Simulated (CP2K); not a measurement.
# [BH4]− (SMILES [H][B-]([H])([H])[H]) at HSE06/ccGRB-D (core potential, ngrids 4)

What is the energy change on altering one bond length of [BH4]− at HSE06/ccGRB-D (core potential, ngrids 4)? 

The results are computed with CP2K 2026.2.

1 further run of the same task is left out (set aside as unsound or not needed).

**1. Starting point**

[BH4]−: 5 atoms, total charge -1, spin state singlet. As SMILES, `[H][B-]([H])([H])[H]`. Geometry: relaxed at GFN2-xTB.

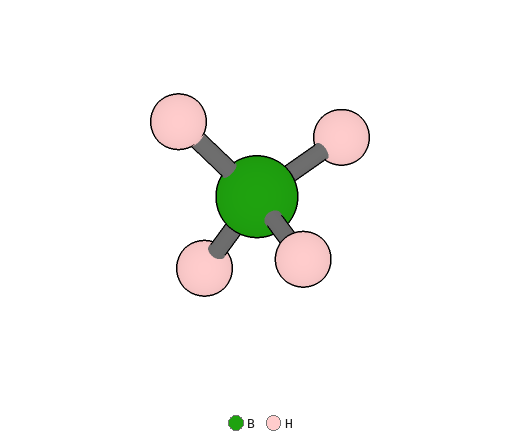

Viewed from a chosen angle; boron green, hydrogen pink.

**2. Energy and forces at HSE06/ccGRB-D (core potential, ngrids 4)**

The input, cp2k_ase.py:

```python
import numpy as np
from ase import Atoms
from ase.calculators.cp2k import CP2K

atoms = Atoms(['B', 'H', 'H', 'H', 'H'],
              positions=[(0.000000, -0.000190, -0.000050),
                         (0.011880, -0.020580, 1.229120),
                         (1.154650, 0.011840, -0.420810),
                         (-0.587600, 1.007810, -0.387560),
                         (-0.578930, -0.998880, -0.420690)])
atoms.set_cell([11.7, 12.0, 11.6])
atoms.center()
inp = """
&FORCE_EVAL
 METHOD QUICKSTEP
 &DFT
  BASIS_SET_FILE_NAME BASIS_ccGRB_UZH
  POTENTIAL_FILE_NAME POTENTIAL_UZH
  CHARGE -1
  &QS
   METHOD GAPW
   EPS_DEFAULT 1.0E-10
  &END QS
  ! real-space grids
  &MGRID
   CUTOFF 320
   REL_CUTOFF 50
   NGRIDS 4
  &END MGRID
  ! no periodic images
  &POISSON
   PERIODIC NONE
   POISSON_SOLVER MULTIPOLE
  &END POISSON
  &SCF
   SCF_GUESS ATOMIC
   EPS_SCF 5.0E-07
   MAX_SCF 150
   ADDED_MOS 3
   &DIAGONALIZATION
    ALGORITHM STANDARD
   &END DIAGONALIZATION
   &MIXING
    METHOD DIRECT_P_MIXING
    ALPHA 0.4
   &END MIXING
  &END SCF
  &XC
   &XC_FUNCTIONAL
    &HYB_GGA_XC_HSE06
    &END HYB_GGA_XC_HSE06
   &END XC_FUNCTIONAL
   &HF
    FRACTION 0.25
    &SCREENING
     EPS_SCHWARZ 1.0E-09
    &END SCREENING
    &INTERACTION_POTENTIAL
     POTENTIAL_TYPE SHORTRANGE
     OMEGA 0.11
    &END INTERACTION_POTENTIAL
    &MEMORY
     MAX_MEMORY 1050
    &END MEMORY
   &END HF
  &END XC
  ! extra output
  &PRINT
   &MOMENTS
    PERIODIC F
    REFERENCE COM
    MAX_MOMENT 1
   &END MOMENTS
   &MO ON
    ENERGIES T
    OCCUPATION_NUMBERS T
    NDIGITS 6
    &EACH
     QS_SCF 0
    &END EACH
    ADD_LAST NUMERIC
   &END MO
   &HIRSHFELD OFF
   &END HIRSHFELD
  &END PRINT
 &END DFT
 ! atoms, cell and kinds
 &SUBSYS
  &KIND B
   BASIS_SET ccGRB-D-q3
   POTENTIAL GTH-PBE0-q3
  &END KIND
  &KIND H
   BASIS_SET ccGRB-D-q1
   POTENTIAL GTH-PBE0-q1
  &END KIND
 &END SUBSYS
&END FORCE_EVAL
"""
cp2k = CP2K(command="cp2k.psmp -s", label="run", inp=inp, basis_set=None, basis_set_file=None, potential_file=None, pseudo_potential=None, xc=None, cutoff=None, max_scf=None, charge=None, uks=False,
            force_eval_method=None, print_level="LOW", poisson_solver=None, stress_tensor=False)
atoms.calc = cp2k
e = atoms.get_potential_energy()
f = atoms.get_forces()
print(f"energy = {e:.6f} eV")
print("forces (eV/angstrom):")
for s, v in zip(atoms.get_chemical_symbols(), f):
    print(f"{s:2s} {v[0]:10.5f} {v[1]:10.5f} {v[2]:10.5f}")
```

Launch:

```
$ OMP_NUM_THREADS=1 python cp2k_ase.py
```

What it wrote:

```text
energy = -140.948834 eV
forces (eV/angstrom):
B     0.00119    0.01383    0.01141
H     0.00675   -0.01165    0.72696
H     0.69122    0.00685   -0.25196
H    -0.34833    0.59494   -0.22928
H    -0.35104   -0.60357   -0.25541
```

run.out, cut to the lines that bear on the results:

```text
CP2K| version string:                                       CP2K version 2026.2
[...]
 GLOBAL| Method name                                                        CP2K
[...]
 GLOBAL| Run type                                                   ENERGY_FORCE
[...]
                             - Atoms:                                          5
[...]
                             - Spherical basis functions:                     33
[...]
  Dipole moment [Debye]
    X= -0.1714437E-03 Y= -0.1994466E-02 Z= -0.1258018E-02  Total=      0.0023643
  Decoupling Energy:                                               0.0581646979
 ENERGY| Total FORCE_EVAL ( QS ) energy [hartree]             -5.179774568894679
[...]
```

Run time: 2.2 min. Hardware: 1 thread of AMD EPYC (Zen 3), shared host; peak memory 0.99 GiB.

**3. The distorted shape, same level**

The input, run.py:

```python
import numpy as np
from ase import Atoms
from ase.calculators.cp2k import CP2K

atoms = Atoms(['B', 'H', 'H', 'H', 'H'],
              positions=[(-0.404102, -0.004400, 0.147207),
                         (-0.392222, -0.024790, 1.376377),
                         (1.154650, 0.011840, -0.420810),
                         (-0.991702, 1.003600, -0.240303),
                         (-0.983032, -1.003090, -0.273433)])
atoms.set_cell([12.1, 12.0, 11.8])
atoms.center()
cp2k_input = """
&FORCE_EVAL
  METHOD QS
  &DFT
    BASIS_SET_FILE_NAME BASIS_ccGRB_UZH
    POTENTIAL_FILE_NAME POTENTIAL_UZH
    CHARGE -1
    &QS
      METHOD GAPW
      EPS_DEFAULT 1.0E-10
    &END QS
    # real-space grids
    &MGRID
      CUTOFF 320
      REL_CUTOFF 50
      NGRIDS 4
    &END MGRID
    &POISSON
      PERIODIC NONE
      POISSON_SOLVER MULTIPOLE
    &END POISSON
    # self-consistent field
    &SCF
      SCF_GUESS ATOMIC
      EPS_SCF 5.0E-07
      MAX_SCF 150
      ADDED_MOS 3
      &DIAGONALIZATION
        ALGORITHM STANDARD
      &END DIAGONALIZATION
      &MIXING
        METHOD DIRECT_P_MIXING
        ALPHA 0.4
      &END MIXING
    &END SCF
    &XC
      &XC_FUNCTIONAL
        &HYB_GGA_XC_HSE06
        &END HYB_GGA_XC_HSE06
      &END XC_FUNCTIONAL
      # exact exchange
      &HF
        FRACTION 0.25
        &SCREENING
          EPS_SCHWARZ 1.0E-09
        &END SCREENING
        &INTERACTION_POTENTIAL
          POTENTIAL_TYPE SHORTRANGE
          OMEGA 0.11
        &END INTERACTION_POTENTIAL
        &MEMORY
          MAX_MEMORY 1050
        &END MEMORY
      &END HF
    &END XC
    # extra output
    &PRINT
      &MOMENTS
        PERIODIC F
        REFERENCE COM
        MAX_MOMENT 1
      &END MOMENTS
      &MO ON
        ENERGIES T
        OCCUPATION_NUMBERS T
        NDIGITS 6
        &EACH
          QS_SCF 0
        &END EACH
        ADD_LAST NUMERIC
      &END MO
      &HIRSHFELD OFF
      &END HIRSHFELD
    &END PRINT
  &END DFT
  &SUBSYS
    &KIND B
      BASIS_SET ccGRB-D-q3
      POTENTIAL GTH-PBE0-q3
    &END KIND
    &KIND H
      BASIS_SET ccGRB-D-q1
      POTENTIAL GTH-PBE0-q1
    &END KIND
  &END SUBSYS
&END FORCE_EVAL
"""
calc = CP2K(command="cp2k.psmp -s", label="qs", inp=cp2k_input, basis_set=None, basis_set_file=None, potential_file=None, pseudo_potential=None, xc=None, cutoff=None, max_scf=None, charge=None, uks=False,
            force_eval_method=None, print_level="LOW", poisson_solver=None, stress_tensor=False)
atoms.calc = calc
e = atoms.get_potential_energy()
f = atoms.get_forces()
print(f"energy = {e:.6f} eV")
print("forces (eV/angstrom):")
for s, v in zip(atoms.get_chemical_symbols(), f):
    print(f"{s:2s} {v[0]:10.5f} {v[1]:10.5f} {v[2]:10.5f}")
```

Launch:

```
$ OMP_NUM_THREADS=1 python run.py
```

What it wrote:

```text
energy = -140.245852 eV
forces (eV/angstrom):
B     2.32023    0.03856   -0.83539
H     0.27075   -0.00820    0.58772
H    -2.46191   -0.02600    0.89705
H    -0.06315    0.56290   -0.31169
H    -0.06611   -0.56696   -0.33708
```

qs.out, cut to the lines that bear on the results:

```text
CP2K| version string:                                       CP2K version 2026.2
[...]
 GLOBAL| Method name                                                        CP2K
[...]
 GLOBAL| Run type                                                   ENERGY_FORCE
[...]
                             - Atoms:                                          5
[...]
                             - Spherical basis functions:                     33
[...]
  Dipole moment [Debye]
    X= -0.1400760E+01 Y= -0.1641667E-01 Z=  0.5097299E+00  Total=      1.4907121
  Decoupling Energy:                                               0.0570215886
 ENERGY| Total FORCE_EVAL ( QS ) energy [hartree]             -5.153940437706809
[...]
```

Run time: 2.3 min. Hardware: 1 thread of AMD EPYC (Zen 3), shared host; peak memory 1.1 GiB.

**4. Results**

At HSE06/ccGRB-D (core potential, ngrids 4):

| quantity | value |
| --- | --- |
| first shape: total energy | -5.17977 Eh |
| first shape: HOMO energy | -1.33 eV |
| first shape: LUMO energy | 9.31 eV |
| first shape: HOMO–LUMO gap (to an unbound level, set by the basis) | 10.64 eV |
| distorted shape: total energy | -5.15394 Eh |
| distorted shape: HOMO energy | -0.72 eV |
| distorted shape: LUMO energy | 7.27 eV |
| distorted shape: HOMO–LUMO gap (to an unbound level, set by the basis) | 7.99 eV |
| energy change with the B1–H3 bond stretched from 1.229 to 1.659 Å | 0.703 eV |

In words: With the B1–H3 bond stretched from 1.229 to 1.659 Å the energy rises by 0.70 eV (16.2 kcal/mol). The first shape isn't relaxed at this level, so the change isn't measured from a minimum.
